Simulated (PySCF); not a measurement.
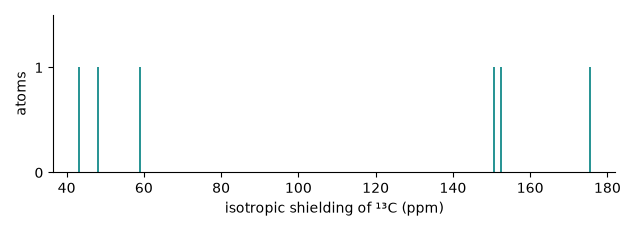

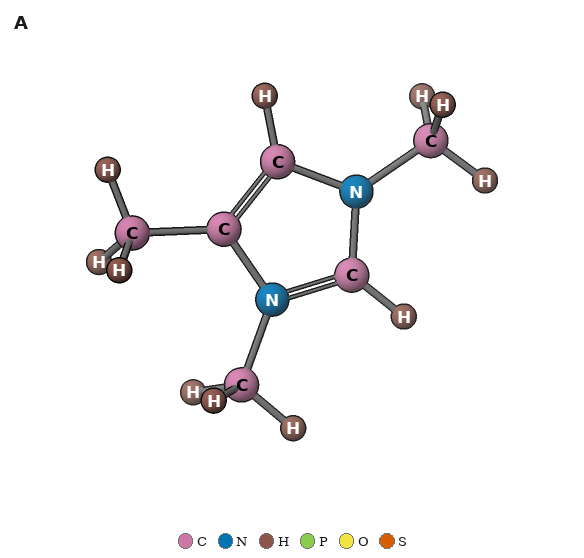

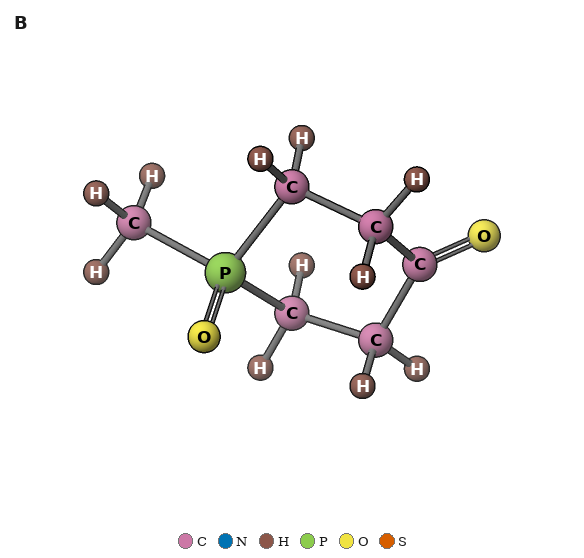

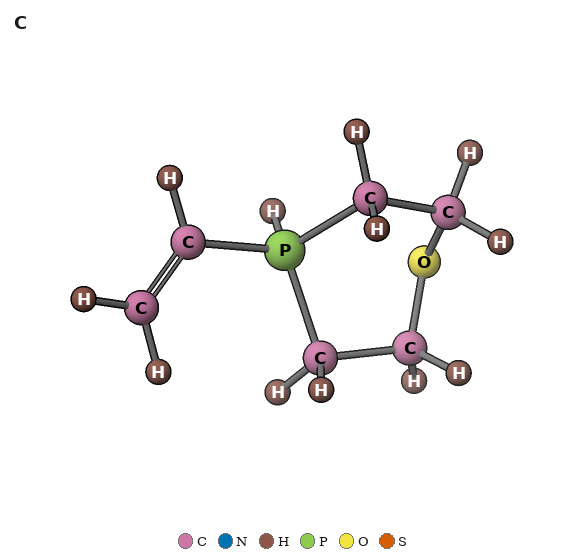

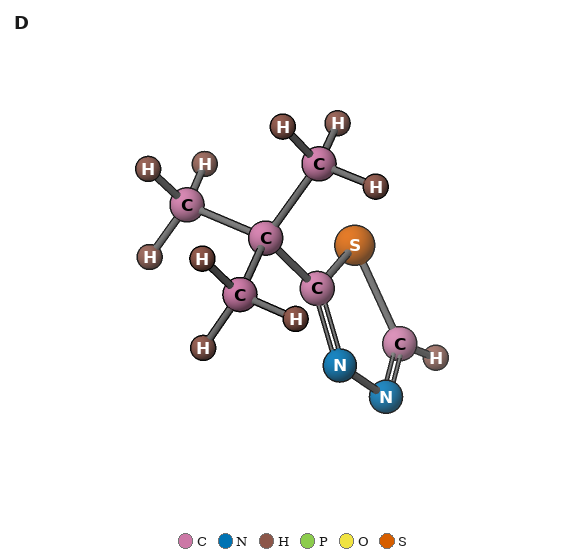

The sticks are computed shieldings of one of the molecules, for one fixed geometry (GFN2-xTB) with near-equal lines merged to their mean. Low shielding means a high chemical shift. Method: GIAO PBE0/pcSseg-1 NMR shielding, non-relativistic, gas phase (PySCF 2.14.0).

> Which molecule gives this pattern?

A, `Cc1cn(C)c[n+]1C`. Its 6 C atoms give lines at 43.1, 48.1, 58.9, 150.5, 152.5, 175.4 ppm.

The geometry is semi-empirical. Around P such bond lengths and angles can be off by a tenth of an ångström or more and by several degrees, and values that hang on the shape move with them.

Time and hardware: 4 timed runs behind this (PBE0/pcSseg-1 NMR shielding; inputs of 19 to 20 atoms) took 28 to 47 s of wall time each, on one thread of Arm Neoverse V1. The hosts were shared with other jobs, which can slow a run.
